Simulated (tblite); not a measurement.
**Run report: C$_{6}$H$_{14}$OSi, saddle-point search**

System: C$_{6}$H$_{14}$OSi, SMILES C=CC[SiH2]OC(C)C.
Method: GFN2-xTB saddle search (eigenvector following) and harmonic vibrations, gas phase (tblite 0.8.0).

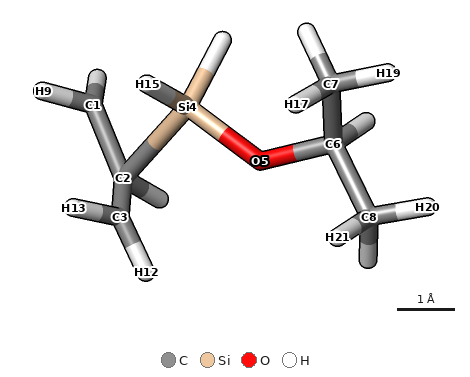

*The structure as given in the input (stick view, seen at a tilt; atoms are numbered from 1 in the order of the input).*

Bond lengths as drawn: C–C 1.38 to 1.53 Å, C–H 1.08 to 1.10 Å, C–O 1.41 Å, C–Si 2.07 Å, H–Si 1.45 to 1.49 Å and O–Si 1.63 Å.

### The input
```
{"job": {"xc": "GFN2-xTB", "basis": "xTB", "kind": "saddle"}, "charge": 0, "multiplicity": 1}
C      3.073495    -0.085453     0.577014
C      2.475259    -0.291286    -0.686209
C      1.856763     0.727538    -1.388809
Si     0.956970     0.168851     0.641233
O     -0.324510    -0.318346    -0.233168
C     -1.647104    -0.591400     0.161627
C     -2.130444     0.410315     1.202641
C     -2.520245    -0.546619    -1.090101
H      3.562507     0.856235     0.754988
H      3.541920    -0.928012     1.054801
H      2.321816    -1.311819    -1.006997
H      1.382588     0.506367    -2.329680
H      2.217034     1.736314    -1.276142
H      0.853249    -0.686570     1.861531
H      0.966264     1.577856     0.990006
H     -1.671850    -1.601324     0.596419
H     -2.050130     1.416244     0.799809
H     -1.512599     0.345311     2.092523
H     -3.165150     0.209516     1.466726
H     -3.542252    -0.823606    -0.846727
H     -2.509732     0.460404    -1.499996
H     -2.133850    -1.230515    -1.841488
```

The first line tells a small driver script what to run in tblite; the rest is the geometry in Å.

Run as:
```bash
OMP_NUM_THREADS=1 python <driver script> task.json out
```

### Output
```
step      E/eV     max force
  0    -700.54881   0.4193
  1    -700.61017   0.3847
  2    -700.69044   0.5288
  3    -700.76660   0.8053
  4    -700.92033   0.7652
  5    -701.03970   0.9677
  6    -701.17146   0.6074
  7    -701.30353   0.4314
  8    -701.42087   0.3366
  9    -701.52775   0.3244
 10    -701.65952   0.3500
 11    -701.72607   0.2374
 12    -701.79817   0.1918
 13    -701.86049   0.1649
 14    -701.91850   0.3017
 15    -701.88594   0.1520
 16    -701.91111   0.1333
 17    -701.94188   0.1278
 18    -701.98819   0.2342
 19    -701.96076   0.1161
 20    -701.98330   0.1082
 21    -702.00657   0.0879
 22    -702.02888   0.0817
 23    -702.04859   0.1503
 24    -702.03685   0.0651
 25    -702.04544   0.0575
 26    -702.05472   0.0481
 27    -702.06249   0.0735
 28    -702.06667   0.0870
 29    -702.06927   0.0847
 30    -702.07005   0.1441
 31    -702.07145   0.0482
 32    -702.06969   0.1231
 33    -702.07141   0.0125
 34    -702.07108   0.0273
 35    -702.07108   0.0279
 36    -702.07137   0.0154
 37    -702.07164   0.0248
 38    -702.07190   0.0226
 39    -702.07210   0.0468
 40    -702.07209   0.0128
 41    -702.07227   0.0087
 42    -702.07242   0.0205
 43    -702.07256   0.0223
 44    -702.07266   0.0105
 45    -702.07270   0.0449
 46    -702.07273   0.0051
 47    -702.07277   0.0116
 48    -702.07280   0.0037
 49    -702.07282   0.0051
 50    -702.07282   0.0017
lowest wavenumbers (cm-1): -55.0 14.6 51.5 82.4 100.7 177.7
```

### Trajectory as extended XYZ (Å, eV, eV/Å), 12 frames, from step=0 to step=50
```
22
Properties=species:S:1:pos:R:3:forces:R:3 step=0 energy=-700.54881
C     3.0735   -0.0855    0.5770   -0.3750   0.0420   0.0190
C     2.4753   -0.2913   -0.6862    0.0060  -0.0050  -0.0130
C     1.8568    0.7275   -1.3888    0.1500   0.0900  -0.3190
Si    0.9570    0.1689    0.6412    0.2060  -0.1360   0.3390
O    -0.3245   -0.3183   -0.2332    0.0070   0.0150   0.0050
C    -1.6471   -0.5914    0.1616    0.0070   0.0030  -0.0050
C    -2.1304    0.4103    1.2026    0.0040  -0.0130  -0.0060
C    -2.5202   -0.5466   -1.0901   -0.0010  -0.0020   0.0130
H     3.5625    0.8562    0.7550   -0.0050  -0.0040   0.0080
H     3.5419   -0.9280    1.0548   -0.0020   0.0040   0.0090
H     2.3218   -1.3118   -1.0070   -0.0030  -0.0060  -0.0260
H     1.3826    0.5064   -2.3297    0.0050   0.0090   0.0030
H     2.2170    1.7363   -1.2761    0.0040   0.0080  -0.0080
H     0.8532   -0.6866    1.8615   -0.0050   0.0040  -0.0240
H     0.9663    1.5779    0.9900    0.0140  -0.0090  -0.0080
H    -1.6719   -1.6013    0.5964    0.0000   0.0090   0.0000
H    -2.0501    1.4162    0.7998    0.0010  -0.0110   0.0200
H    -1.5126    0.3453    2.0925   -0.0050   0.0180  -0.0020
H    -3.1651    0.2095    1.4667    0.0030   0.0050  -0.0120
H    -3.5423   -0.8236   -0.8467    0.0000  -0.0040  -0.0120
H    -2.5097    0.4604   -1.5000   -0.0070  -0.0190  -0.0070
H    -2.1338   -1.2305   -1.8415   -0.0050   0.0020   0.0250
22
Properties=species:S:1:pos:R:3:forces:R:3 step=4 energy=-700.92033
C     2.9241    0.0084    0.6339   -0.1960  -0.0840  -0.5460
C     2.5053   -0.2928   -0.7538    0.3540  -0.0360  -0.0960
C     2.0653    0.6338   -1.6119    0.2590  -0.0080   0.0900
Si    0.9940    0.1124    0.8384   -0.6480   0.1650   0.3720
O    -0.2725   -0.1746   -0.2054    0.1980  -0.0370   0.2850
C    -1.6084   -0.5315    0.1415    0.1390   0.0010   0.0860
C    -2.1541    0.3785    1.2422    0.0200   0.0120  -0.0250
C    -2.5321   -0.4814   -1.0789    0.0860  -0.0520  -0.0230
H     3.4445    0.9569    0.7325   -0.1560  -0.0630  -0.0150
H     3.5035   -0.7751    1.1139   -0.2050   0.0150  -0.1120
H     2.4117   -1.3471   -0.9803   -0.0580   0.0610  -0.1240
H     1.5342    0.3618   -2.4993    0.1340   0.0390  -0.3060
H     2.2337    1.6813   -1.4153   -0.1010  -0.0780  -0.0870
H     0.7934   -0.9172    1.8574   -0.0880  -0.0390   0.2980
H     0.9092    1.5551    1.0599   -0.1350  -0.0160   0.1450
H    -1.5879   -1.5655    0.5184    0.0160   0.0340   0.0230
H    -2.1180    1.4158    0.9150    0.0030  -0.0710   0.0090
H    -1.5492    0.2773    2.1384   -0.0030   0.0330   0.0050
H    -3.1841    0.1141    1.4755    0.0740   0.0060  -0.0330
H    -3.5507   -0.7179   -0.7657    0.1560   0.0070  -0.0230
H    -2.5299    0.5112   -1.5195    0.0710   0.0260   0.0060
H    -2.2320   -1.2035   -1.8370    0.0770   0.0840   0.0720
22
Properties=species:S:1:pos:R:3:forces:R:3 step=9 energy=-701.52775
C     2.7070   -0.0390    0.5644   -0.0830  -0.0590  -0.3080
C     2.5586   -0.3030   -0.8923    0.0000  -0.0700   0.1960
C     2.2603    0.6505   -1.7553   -0.0010   0.1160  -0.2990
Si    0.8543    0.1380    0.9833   -0.0730  -0.0240   0.0590
O    -0.2246   -0.2948   -0.1732    0.0020   0.0010   0.2400
C    -1.5790   -0.5713    0.1649    0.0300   0.0060   0.0250
C    -2.0669    0.3761    1.2532   -0.0900   0.0010   0.0430
C    -2.5246   -0.4800   -1.0355    0.1440  -0.0070   0.0530
H     3.2221    0.8988    0.7696   -0.0960  -0.0760  -0.0940
H     3.2319   -0.8249    1.1036   -0.1260  -0.0240  -0.1490
H     2.4766   -1.3480   -1.1527    0.0890  -0.0040  -0.1600
H     1.9224    0.4336   -2.7586    0.2930   0.1040   0.0600
H     2.3126    1.6895   -1.4567   -0.0460  -0.1330  -0.1490
H     0.6257   -0.7613    2.1238    0.0350   0.1410   0.1730
H     0.6837    1.5845    1.1377   -0.0610   0.0130   0.2650
H    -1.6018   -1.6043    0.5389   -0.0080   0.0000   0.0580
H    -2.0805    1.3896    0.8611   -0.0370   0.0000   0.0380
H    -1.3909    0.3469    2.1008   -0.1650   0.0040   0.0600
H    -3.0633    0.1008    1.5849   -0.0590   0.0060  -0.0560
H    -3.4916   -0.8723   -0.7320   -0.0200  -0.0190  -0.0070
H    -2.6617    0.5491   -1.3500    0.1170   0.0850  -0.0230
H    -2.1703   -1.0583   -1.8801    0.1550  -0.0610  -0.0260
22
Properties=species:S:1:pos:R:3:forces:R:3 step=13 energy=-701.86049
C     2.6301   -0.0839    0.4726   -0.1040   0.0010  -0.0270
C     2.4362   -0.3029   -0.9820   -0.0210   0.0120  -0.0390
C     2.1975    0.6852   -1.8256    0.0250   0.0100  -0.0720
Si    0.8644    0.1319    1.1545    0.0750   0.0190   0.0420
O    -0.1813   -0.3300    0.0015   -0.0870  -0.0060   0.1090
C    -1.5534   -0.5803    0.2319   -0.0350   0.0250   0.0040
C    -2.1225    0.4073    1.2413   -0.0660  -0.0050   0.0340
C    -2.3689   -0.5076   -1.0606    0.0390   0.0140   0.0160
H     3.1853    0.8314    0.6705   -0.0270  -0.0350  -0.0480
H     3.1654   -0.8989    0.9532   -0.0550  -0.0340  -0.0730
H     2.3453   -1.3357   -1.2898    0.0620   0.0310  -0.0830
H     1.9120    0.5140   -2.8480    0.1440   0.0190  -0.0780
H     2.2541    1.7126   -1.4985   -0.0060  -0.0460  -0.0750
H     0.6954   -0.6923    2.3592    0.0450   0.0440   0.0640
H     0.6709    1.5585    1.4442    0.0010  -0.0210   0.1050
H    -1.6234   -1.6015    0.6343   -0.0330   0.0170   0.0380
H    -2.1151    1.4028    0.8044   -0.0290   0.0060   0.0540
H    -1.5061    0.4186    2.1343   -0.1290  -0.0150   0.0470
H    -3.1382    0.1363    1.5128   -0.0470   0.0140  -0.0410
H    -3.3903   -0.8162   -0.8352    0.0960   0.0200  -0.0760
H    -2.3918    0.5114   -1.4452    0.0830  -0.0740   0.0350
H    -1.9655   -1.1609   -1.8297    0.0680   0.0010   0.0650
22
Properties=species:S:1:pos:R:3:forces:R:3 step=18 energy=-701.98819
C     2.5660   -0.0710    0.4216   -0.0390   0.0000  -0.0210
C     2.3830   -0.2769   -1.0360   -0.0290   0.1470  -0.1800
C     2.3053    0.7109   -1.9146    0.0390  -0.1320   0.0810
Si    0.8449    0.1299    1.2079   -0.0320  -0.0250   0.0210
O    -0.2127   -0.4427    0.1213    0.0000   0.0480   0.1250
C    -1.5999   -0.6248    0.2965   -0.0170   0.0010  -0.0050
C    -2.1724    0.3818    1.2843   -0.0560   0.0070   0.0300
C    -2.3216   -0.5065   -1.0463    0.0080  -0.0180   0.0220
H     3.1266    0.8408    0.6185    0.0090  -0.0160  -0.0190
H     3.1131   -0.8936    0.8763   -0.0330  -0.0320  -0.0390
H     2.2126   -1.3016   -1.3402    0.0310   0.0500  -0.0540
H     2.0865    0.5395   -2.9544    0.0700  -0.0060  -0.0220
H     2.4546    1.7377   -1.6166   -0.0100  -0.0520  -0.0240
H     0.7732   -0.6061    2.4834    0.0280   0.0490  -0.0400
H     0.6092    1.5587    1.4550    0.0110  -0.0100   0.0590
H    -1.7405   -1.6437    0.6895   -0.0020   0.0300   0.0110
H    -2.0851    1.3819    0.8658   -0.0260  -0.0130   0.0500
H    -1.6118    0.3466    2.2138   -0.1010  -0.0140   0.0250
H    -3.2172    0.1660    1.4890   -0.0170   0.0060  -0.0390
H    -3.3619   -0.8042   -0.9191    0.0780   0.0240  -0.0380
H    -2.2914    0.5217   -1.4002    0.0490  -0.0290   0.0040
H    -1.8605   -1.1443   -1.7956    0.0390  -0.0140   0.0520
22
Properties=species:S:1:pos:R:3:forces:R:3 step=22 energy=-702.02888
C     2.5485   -0.0259    0.3991   -0.0300  -0.0020   0.0040
C     2.3578   -0.2785   -1.0516   -0.0090   0.0290  -0.0430
C     2.2921    0.6714   -1.9677    0.0160  -0.0210  -0.0050
Si    0.8563    0.0958    1.2699    0.0220   0.0320   0.0230
O    -0.2165   -0.3873    0.1617   -0.0080   0.0230   0.0460
C    -1.6004   -0.5946    0.3122   -0.0190   0.0060   0.0080
C    -2.2095    0.4047    1.2862   -0.0410  -0.0050   0.0260
C    -2.2791   -0.4964   -1.0529    0.0210  -0.0150   0.0070
H     3.0771    0.9129    0.5581   -0.0050  -0.0210  -0.0150
H     3.1457   -0.8141    0.8551   -0.0280  -0.0030  -0.0340
H     2.1997   -1.3132   -1.3248    0.0120   0.0070  -0.0310
H     2.0936    0.4572   -3.0039    0.0430   0.0020  -0.0150
H     2.4321    1.7089   -1.7090   -0.0010  -0.0100  -0.0210
H     0.8146   -0.7581    2.4688    0.0250   0.0280  -0.0120
H     0.6172    1.4885    1.6810    0.0230  -0.0470   0.0210
H    -1.7338   -1.6130    0.7076   -0.0050   0.0080   0.0140
H    -2.0942    1.4098    0.8878   -0.0200  -0.0050   0.0350
H    -1.6944    0.3497    2.2419   -0.0810  -0.0100  -0.0030
H    -3.2652    0.1955    1.4364   -0.0040   0.0050  -0.0290
H    -3.3155   -0.8161   -0.9680    0.0330   0.0130  -0.0190
H    -2.2545    0.5303   -1.4099    0.0400  -0.0120  -0.0030
H    -1.7716   -1.1276   -1.7780    0.0170   0.0000   0.0450
22
Properties=species:S:1:pos:R:3:forces:R:3 step=27 energy=-702.06249
C     2.5228    0.0239    0.3658   -0.0110   0.0000   0.0210
C     2.3160   -0.2677   -1.0769   -0.0030   0.0120  -0.0130
C     2.3006    0.6458   -2.0311    0.0050  -0.0080   0.0060
Si    0.8798    0.0466    1.3417   -0.0020   0.0170   0.0130
O    -0.2295   -0.3279    0.2308    0.0190   0.0210   0.0520
C    -1.6098   -0.5636    0.3470   -0.0080   0.0070   0.0010
C    -2.2754    0.4355    1.2852   -0.0190  -0.0100   0.0180
C    -2.2227   -0.5001   -1.0501    0.0140  -0.0020  -0.0020
H     3.0100    0.9912    0.4861   -0.0120  -0.0190  -0.0040
H     3.1821   -0.7242    0.8066   -0.0200   0.0170  -0.0190
H     2.1339   -1.3067   -1.3184    0.0000   0.0070  -0.0070
H     2.1193    0.3949   -3.0626    0.0100   0.0010  -0.0010
H     2.4704    1.6887   -1.8155    0.0020  -0.0100  -0.0070
H     0.8948   -0.9319    2.4443    0.0080   0.0400  -0.0440
H     0.6535    1.3790    1.9282    0.0180  -0.0690  -0.0180
H    -1.7394   -1.5776    0.7550   -0.0040   0.0020   0.0030
H    -2.1216    1.4444    0.9104   -0.0070  -0.0050   0.0130
H    -1.8365    0.3625    2.2778   -0.0370  -0.0020  -0.0260
H    -3.3424    0.2366    1.3507    0.0240   0.0060  -0.0110
H    -3.2637   -0.8112   -1.0163    0.0170   0.0080  -0.0070
H    -2.1658    0.5162   -1.4335    0.0170  -0.0200   0.0060
H    -1.6764   -1.1544   -1.7252   -0.0090   0.0090   0.0260
22
Properties=species:S:1:pos:R:3:forces:R:3 step=31 energy=-702.07145
C     2.5085    0.0450    0.3468    0.0090  -0.0030  -0.0070
C     2.2713   -0.2229   -1.0968    0.0020   0.0210  -0.0290
C     2.2793    0.7002   -2.0428    0.0010  -0.0190   0.0350
Si    0.9139   -0.0631    1.3935   -0.0090  -0.0010  -0.0030
O    -0.2371   -0.2829    0.2871    0.0040   0.0010   0.0140
C    -1.6153   -0.5297    0.3912   -0.0140   0.0020  -0.0100
C    -2.3113    0.5414    1.2246    0.0160   0.0010  -0.0050
C    -2.1796   -0.5867   -1.0272    0.0200   0.0160   0.0090
H     2.9499    1.0335    0.4729   -0.0080  -0.0160  -0.0050
H     3.2246   -0.6772    0.7407   -0.0100   0.0160  -0.0080
H     2.0570   -1.2545   -1.3487    0.0100   0.0410   0.0080
H     2.0840    0.4645   -3.0759    0.0050   0.0040   0.0170
H     2.4849    1.7363   -1.8202   -0.0100  -0.0430  -0.0070
H     0.9640   -1.1837    2.3458   -0.0020   0.0060  -0.0120
H     0.7233    1.1698    2.1709    0.0020  -0.0150  -0.0030
H    -1.7518   -1.5070    0.8809    0.0000   0.0320  -0.0170
H    -2.1247    1.5214    0.7904   -0.0020  -0.0300   0.0130
H    -1.9261    0.5313    2.2418   -0.0080   0.0010  -0.0310
H    -3.3823    0.3597    1.2478    0.0030   0.0010   0.0000
H    -3.2340   -0.8485   -1.0053    0.0090   0.0050   0.0000
H    -2.0587    0.3826   -1.5073   -0.0050  -0.0440   0.0190
H    -1.6398   -1.3294   -1.6103   -0.0140   0.0240   0.0230
22
Properties=species:S:1:pos:R:3:forces:R:3 step=36 energy=-702.07137
C     2.5090   -0.0232    0.3316    0.0080  -0.0010  -0.0040
C     2.2473   -0.1691   -1.1249    0.0020   0.0070  -0.0040
C     2.3118    0.8154   -2.0034    0.0000  -0.0050   0.0080
Si    0.9142   -0.0702    1.3824    0.0010   0.0000   0.0000
O    -0.2436   -0.3262    0.2913   -0.0010   0.0000   0.0020
C    -1.6250   -0.5445    0.4161   -0.0020   0.0010   0.0000
C    -2.3007    0.5894    1.1786    0.0030   0.0000  -0.0020
C    -2.1966   -0.6864   -0.9919    0.0020   0.0010   0.0000
H     3.0276    0.9156    0.5245   -0.0060  -0.0130  -0.0040
H     3.1668   -0.8260    0.6663   -0.0090   0.0110  -0.0060
H     1.9639   -1.1629   -1.4471    0.0030   0.0130   0.0040
H     2.0975    0.6660   -3.0486    0.0020   0.0030   0.0090
H     2.5861    1.8168   -1.7112   -0.0030  -0.0130  -0.0030
H     0.9577   -1.1498    2.3803    0.0000   0.0010  -0.0010
H     0.7353    1.1954    2.1069    0.0000  -0.0020  -0.0010
H    -1.7747   -1.4842    0.9694    0.0000   0.0050  -0.0020
H    -2.0985    1.5350    0.6818   -0.0010  -0.0050   0.0020
H    -1.9135    0.6389    2.1930   -0.0010   0.0000  -0.0050
H    -3.3745    0.4278    1.2151    0.0010   0.0010  -0.0010
H    -3.2568   -0.9200   -0.9486    0.0010   0.0000   0.0000
H    -2.0550    0.2427   -1.5386   -0.0010  -0.0060   0.0030
H    -1.6784   -1.4806   -1.5228   -0.0020   0.0030   0.0040
22
Properties=species:S:1:pos:R:3:forces:R:3 step=40 energy=-702.07209
C     2.5110   -0.0413    0.3260    0.0060   0.0000  -0.0070
C     2.2369   -0.1385   -1.1322    0.0020   0.0040  -0.0010
C     2.2940    0.8748   -1.9777    0.0000  -0.0030   0.0040
Si    0.9255   -0.1270    1.3877    0.0060   0.0000  -0.0020
O    -0.2438   -0.3242    0.2972   -0.0090  -0.0010  -0.0090
C    -1.6264   -0.5292    0.4326    0.0000   0.0000   0.0010
C    -2.2924    0.6554    1.1232   -0.0010   0.0000   0.0000
C    -2.1976   -0.7523   -0.9646   -0.0030   0.0000   0.0010
H     3.0298    0.8912    0.5457   -0.0030  -0.0070  -0.0030
H     3.1725   -0.8535    0.6281   -0.0040   0.0050  -0.0030
H     1.9505   -1.1207   -1.4851    0.0020   0.0060   0.0030
H     2.0707    0.7606   -3.0253    0.0010   0.0010   0.0070
H     2.5710    1.8656   -1.6543   -0.0010  -0.0060  -0.0020
H     0.9663   -1.2531    2.3318    0.0010  -0.0090   0.0070
H     0.7628    1.1025    2.1741   -0.0010   0.0100   0.0070
H    -1.7840   -1.4318    1.0419    0.0000   0.0000   0.0020
H    -2.0811    1.5666    0.5693    0.0000   0.0000  -0.0020
H    -1.9050    0.7636    2.1327    0.0010   0.0010   0.0020
H    -3.3677    0.5066    1.1688    0.0010  -0.0010   0.0000
H    -3.2596   -0.9742   -0.9087   -0.0010   0.0000   0.0000
H    -2.0478    0.1403   -1.5664    0.0010   0.0040  -0.0050
H    -1.6856   -1.5815   -1.4450    0.0020  -0.0040  -0.0010
22
Properties=species:S:1:pos:R:3:forces:R:3 step=45 energy=-702.07270
C     2.5123   -0.0729    0.3142    0.0030  -0.0020  -0.0060
C     2.2202   -0.0831   -1.1439    0.0010   0.0080  -0.0020
C     2.2773    0.9774   -1.9296    0.0000  -0.0080   0.0060
Si    0.9397   -0.2121    1.3892    0.0020   0.0000   0.0010
O    -0.2459   -0.3320    0.3042   -0.0050  -0.0010   0.0020
C    -1.6309   -0.5088    0.4583    0.0000   0.0020   0.0000
C    -2.2748    0.7504    1.0292    0.0080   0.0000  -0.0060
C    -2.2063   -0.8583   -0.9113    0.0090  -0.0040  -0.0200
H     3.0397    0.8422    0.5813   -0.0020  -0.0060  -0.0020
H     3.1721   -0.9053    0.5601   -0.0050   0.0070  -0.0030
H     1.9203   -1.0405   -1.5496    0.0020   0.0080   0.0030
H     2.0411    0.9264   -2.9794    0.0020   0.0010   0.0090
H     2.5675    1.9453   -1.5526   -0.0020  -0.0080  -0.0030
H     0.9783   -1.3974    2.2588    0.0000   0.0000   0.0010
H     0.7981    0.9653    2.2569    0.0000   0.0000  -0.0010
H    -1.8024   -1.3447    1.1534    0.0020   0.0110  -0.0090
H    -2.0589    1.5964    0.3808   -0.0040  -0.0140   0.0110
H    -1.8739    0.9576    2.0182   -0.0020  -0.0030  -0.0140
H    -3.3512    0.6213    1.1022    0.0030   0.0020  -0.0020
H    -3.2757   -1.0376   -0.8367    0.0150   0.0010  -0.0080
H    -2.0252   -0.0381   -1.6032   -0.0090  -0.0310   0.0270
H    -1.7216   -1.7514   -1.3003   -0.0190   0.0370   0.0170
22
Properties=species:S:1:pos:R:3:forces:R:3 step=50 energy=-702.07282
C     2.5136   -0.0753    0.3139    0.0000   0.0000   0.0000
C     2.2189   -0.0722   -1.1434    0.0000   0.0010   0.0000
C     2.2632    0.9977   -1.9166    0.0000  -0.0010   0.0010
Si    0.9443   -0.2433    1.3894    0.0000   0.0000   0.0000
O    -0.2449   -0.3305    0.3052    0.0000   0.0000   0.0010
C    -1.6305   -0.4988    0.4634   -0.0010   0.0000   0.0000
C    -2.2669    0.7788    1.0001    0.0010  -0.0010  -0.0010
C    -2.2083   -0.8816   -0.8959    0.0000   0.0010   0.0010
H     3.0320    0.8421    0.5899    0.0000   0.0000   0.0000
H     3.1822   -0.9032    0.5497    0.0000   0.0000   0.0000
H     1.9286   -1.0278   -1.5595    0.0000   0.0000   0.0000
H     2.0254    0.9567   -2.9663    0.0000   0.0000   0.0000
H     2.5436    1.9640   -1.5288    0.0000   0.0000   0.0000
H     0.9823   -1.4530    2.2246    0.0000   0.0000   0.0000
H     0.8073    0.9087    2.2916    0.0000   0.0000   0.0000
H    -1.8062   -1.3146    1.1801    0.0000   0.0010  -0.0010
H    -2.0496    1.6045    0.3272    0.0000  -0.0010   0.0000
H    -1.8611    1.0122    1.9807    0.0010   0.0000   0.0000
H    -3.3435    0.6572    1.0807    0.0000   0.0000   0.0000
H    -3.2775   -1.0570   -0.8168   -0.0010   0.0000   0.0000
H    -2.0267   -0.0804   -1.6077    0.0000   0.0000   0.0000
H    -1.7261   -1.7842   -1.2618    0.0010  -0.0010   0.0000
```

### Key numbers

```json
{"quantity": "outcome", "value": "converged"}
{"quantity": "total energy", "value": "−702.0728 eV"}
{"quantity": "point group", "value": "C1"}
{"quantity": "hardware", "value": "1 CPU thread, shared host"}
{"quantity": "wall time", "value": "26 s"}
{"quantity": "peak memory", "value": "0.2 GiB"}
```

Hardware: one thread of Arm Neoverse N1. The machine was shared with other jobs.
